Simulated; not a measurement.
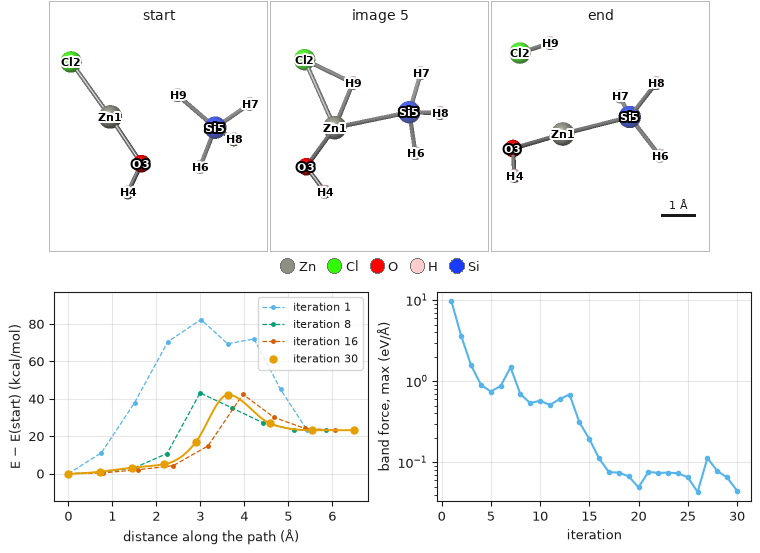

A nudged-elastic-band calculation for ZnSiH5OCl, made up at the start of ZnHOCl and SiH4. Images are numbered from 0 (start) to 8 (end). The plot follows the band through its iterations. The picture is a ball-and-stick view, seen at a tilt.

Theory: RKS B3LYP-D4/def2-SVP. Set-up: 7 movable images; climbing image; force threshold 0.05 eV/Å; iteration limit 60; starting path through a guess of the saddle point.

Q: How did the profile develop, and is the result final?

A: The result is final at these settings. The band converged in 30 iterations. The largest component of the band force went from 9.7 to 0.045 eV/Å. The climbing image converged on the top of the path. Its vibrational analysis gives one imaginary mode (946i cm⁻¹), as a transition state must have. The first iteration put the highest image at 82.4 kcal/mol. Forward barrier 42.2 kcal/mol, backward barrier 18.9 kcal/mol, with image 5 at the top; the reaction energy is +23.3 kcal/mol.

Limits of the set-up: the start holds two separate molecules, 2.3 Å apart at their closest, whose relative position is a soft coordinate.

Wall times: B3LYP-D4/def2-SVP vibrational analysis, 45 s; B3LYP-D4/def2-SVP path search (9 atoms), 4.3 min. They ran on 2 threads of AMD EPYC 9R45 (Zen 5). This isn't a like-for-like benchmark. The hosts were shared, and the program was a development build.
